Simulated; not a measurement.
# C2H3FOSe: rigid torsion scan, by script

A script is to give a rigid torsion scan; the system is C2H3FOSe.

All numbers are computed with an electronic-structure code, driven from Python. Level of theory: PBE/def2-SVP.

## 1. Starting point

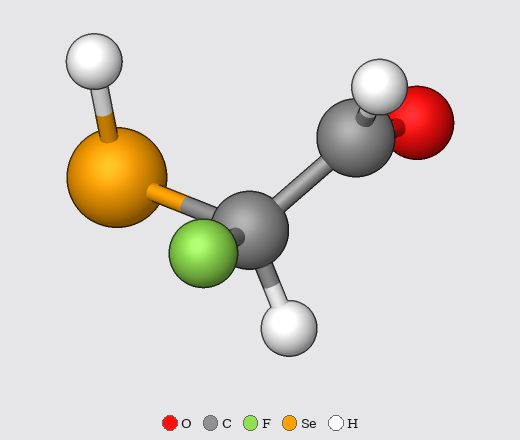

The structure that the script starts from, seen from a chosen angle (oxygen red, carbon grey, fluorine green, selenium orange, hydrogen white).

The script holds or builds the structure itself.

## 2. Script

torsion.py

```python
"""Rigid torsion scan of C2H3FOSe."""

from dataclasses import dataclass

import dft as az
from ase import Atoms


@dataclass(frozen=True)
class Settings:
    basis: str = "def2-SVP"
    xc: str = "pbe"
    fmax: float = 0.02


cfg = Settings()


def main() -> None:
    atoms = Atoms(["O", "C", "C", "F", "Se", "H", "H", "H"], positions=[
        (0.0021, 1.813, -0.6047),
        (0.014, 1.0143, 0.2652),
        (0.5064, -0.3513, -0.0465),
        (0.6864, -1.0793, 1.1313),
        (-0.6367, -1.2689, -1.3078),
        (-0.2966, 1.2899, 1.2713),
        (1.5817, -0.2735, -0.4699),
        (-1.7652, -1.2013, -0.2948),
    ])

    # relax first, so that the scan starts from a minimum
    first = (
        az.Crystal.molecule_from_ase(atoms).calculation()
        .basis(gaussian=cfg.basis)
        .functional(cfg.xc)
        .relax(force_tolerance=cfg.fmax, max_steps=80)
    )
    atoms.positions = first.run().report["positions_ang"]

    start = atoms.get_dihedral(3, 2, 1, 0)
    energies = {}
    for turn in range(0, 360, 30):
        turned = atoms.copy()
        turned.set_dihedral(3, 2, 1, 0, start + turn, indices=[0, 1, 5])
        calc = (
            az.Crystal.molecule_from_ase(turned).calculation()
            .basis(gaussian=cfg.basis)
            .functional(cfg.xc)
        )
        energies[round((start + turn) % 360)] = calc.run().report["free_energy_ev"]
    floor = min(energies.values())
    print("dihedral F3-C2-C1-O0 (deg)   E - E(min) (kJ/mol)")
    for angle, e in sorted(energies.items()):
        print(f"{angle:8d} {96.485332 * (e - floor):14.3f}  " + "#" * int(30 * (e - floor) / max(max(energies.values()) - floor, 1e-9)))


if __name__ == "__main__":
    main()
```

## 3. The input behind the calls

The package turns the script's settings into the engine's input (first run):

```yaml
crystal:
  periodic: [false, false, false]
  atoms:
    - { symbol: O, position_ang: [0.0021, 1.813, -0.6047] }
    - { symbol: C, position_ang: [0.014, 1.0143, 0.2652] }
    - { symbol: C, position_ang: [0.5064, -0.3513, -0.0465] }
    - { symbol: F, position_ang: [0.6864, -1.0793, 1.1313] }
    - { symbol: Se, position_ang: [-0.6367, -1.2689, -1.3078] }
    - { symbol: H, position_ang: [-0.2966, 1.2899, 1.2713] }
    - { symbol: H, position_ang: [1.5817, -0.2735, -0.4699] }
    - { symbol: H, position_ang: [-1.7652, -1.2013, -0.2948] }
basis:
  gaussian:
    orbitals: def2-SVP
hamiltonian:
  xc: pbe
relax:
  f_tol: 0.02
  max_steps: 80
```

## 4. Launch

The run is started by

```console
$ python torsion.py
```

Output:

```text
dihedral F3-C2-C1-O0 (deg)   E - E(min) (kJ/mol)
      16          9.490  ###########
      46         23.981  #############################
      76         22.198  ###########################
     106          7.485  #########
     136          0.000
     166          5.481  ######
     196         14.118  #################
     226         20.235  ########################
     256         24.511  ##############################
     286         18.968  #######################
     316          6.994  ########
     346          0.682
```

It took 92 s on 1 thread of Arm Neoverse V1, shared host; peak memory 0.22 GiB.

## 5. Path of the relaxation of run 0

The steps of the relaxation:

| step | E - E(step 1) (eV) | largest force component (eV/Å) |
| --- | --- | --- |
| 1 | 0.0000 | 2.6848 |
| 2 | -0.2588 | 0.9580 |
| 3 | -0.2410 | 1.4615 |
| 4 | -0.3071 | 0.5947 |
| 5 | -0.3230 | 0.4120 |
| 6 | -0.3433 | 0.3220 |
| 7 | -0.3455 | 0.5091 |
| 8 | -0.3582 | 0.5173 |
| 9 | -0.3669 | 0.3051 |
| 10 | -0.3665 | 0.2224 |
| 11 | -0.3709 | 0.0734 |
| 12 | -0.3717 | 0.0149 |

Step 1 is the start. Steps 3, 10 were tried and not accepted.

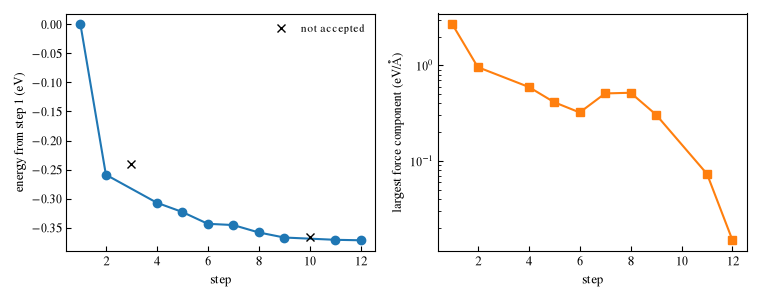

Energy and largest force along the relaxation.

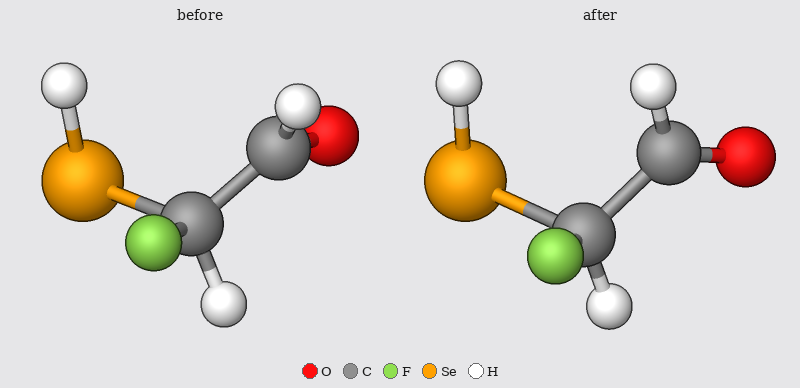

Before and after, at one scale.

Before: Bond lengths: O1–C2 1.181 Å, C2–C3 1.485 Å, C3–F4 1.396 Å, C3–Se5 1.934 Å, C2–H6 1.088 Å, C3–H7 1.158 Å, Se5–H8 1.518 Å. Angles: O1–C2–C3 118.1°, O1–C2–H6 120.4°, C3–C2–H6 121.4°, C2–C3–F4 110.2°, C2–C3–Se5 112.2°, C2–C3–H7 108.8°, F4–C3–Se5 112.3°, F4–C3–H7 102.9°, Se5–C3–H7 110.0°, C3–Se5–H8 89.0°.

After: Bond lengths: O1–C2 1.211 Å, C2–C3 1.522 Å, C3–F4 1.374 Å, C3–Se5 1.978 Å, C2–H6 1.134 Å, C3–H7 1.111 Å, Se5–H8 1.489 Å. Angles: O1–C2–C3 124.4°, O1–C2–H6 123.3°, C3–C2–H6 112.3°, C2–C3–F4 109.9°, C2–C3–Se5 107.5°, C2–C3–H7 110.4°, F4–C3–Se5 112.1°, F4–C3–H7 111.3°, Se5–C3–H7 105.4°, C3–Se5–H8 92.6°.

Run 0 is this relaxation; the runs after it count from 1.

## 6. What each run gave

One row for each of the 12 runs:

| run | turn (°) | energy from run 1 (eV) | SCF cycles | CPU time (s) |
| --- | --- | --- | --- | --- |
| 1 | 0 | 0.0000 | 19 | 3.1 |
| 2 | 30 | 0.0568 | 20 | 3.3 |
| 3 | 60 | 0.1463 | 19 | 3 |
| 4 | 90 | 0.2097 | 18 | 3.4 |
| 5 | 120 | 0.2540 | 19 | 3.4 |
| 6 | 150 | 0.1966 | 19 | 2.8 |
| 7 | 180 | 0.0725 | 19 | 2.8 |
| 8 | 210 | 0.0071 | 20 | 3 |
| 9 | 240 | 0.0984 | 19 | 3.2 |
| 10 | 270 | 0.2485 | 20 | 2.9 |
| 11 | 300 | 0.2301 | 18 | 2.8 |
| 12 | 330 | 0.0776 | 18 | 2.8 |

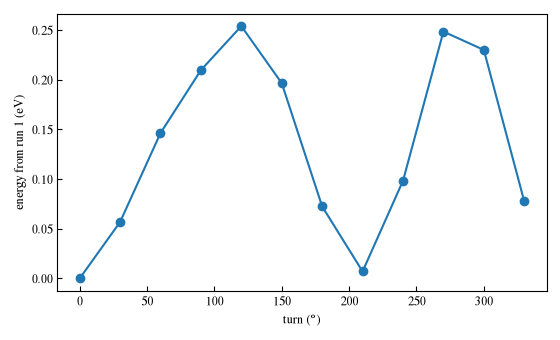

Energy against turn; lines join the points.

## 7. Summary of results

```
              quantity     value
         runs compared        12
       range of energy  0.254 eV
lowest point, turn (°)         0
```

In words: The lowest point lies at a turn of 0°, the highest 0.254 eV (24.5 kJ/mol) above it at 120°. The grid can miss the true lowest and highest points, and the rest of the molecule is held rigid. Run 0: After 9 moves the largest shift is 0.596 Å, of atom 6 (H). The scan is rigid and the energies are electronic, in a modest basis. With rigid groups the curve can differ much from the relaxed path, the start wasn't checked as a minimum of this torsion, and equivalent turns needn't return to the same energy.
